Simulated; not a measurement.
# Infrared spectrum of ZrSeS from first principles

A single layer of ZrSeS with a hexagonal cell, 3.0 Å from its lowest to its highest nuclei, a = 3.657 Å in the plane. Zone-centre modes computed with LDA by linear response. Each line is drawn with a width of 10 cm⁻¹, chosen for the plot; the lines are those of transverse modes.

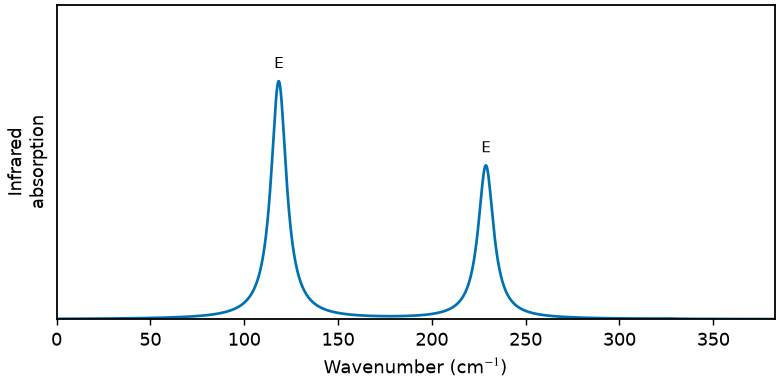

## Exercises

1. At which wavenumber is the strongest infrared line?
2. How many lines does the infrared spectrum show, counting those above 3 % of the strongest?

## Answers

1. 118.4 cm⁻¹.
2. Two, although there are 6 optical modes at the zone centre.

| frequency (cm⁻¹) | modes | symmetry | infrared (strongest = 100) |
| --- | --- | --- | --- |
| 118.4 | 2 | E | 100 |
| 228.8 | 2 | E | 65 |
| 231.0 | 1 | A1 | 0 |
| 323.8 | 1 | A1 | 0.2 |

Cost of the run (DFPT phonons, LDA, ZrSeS, 3 atoms, k-mesh 9×9×1, cutoff 420 eV): 3 min of wall time on 2 threads of Arm Neoverse V1, shared host.
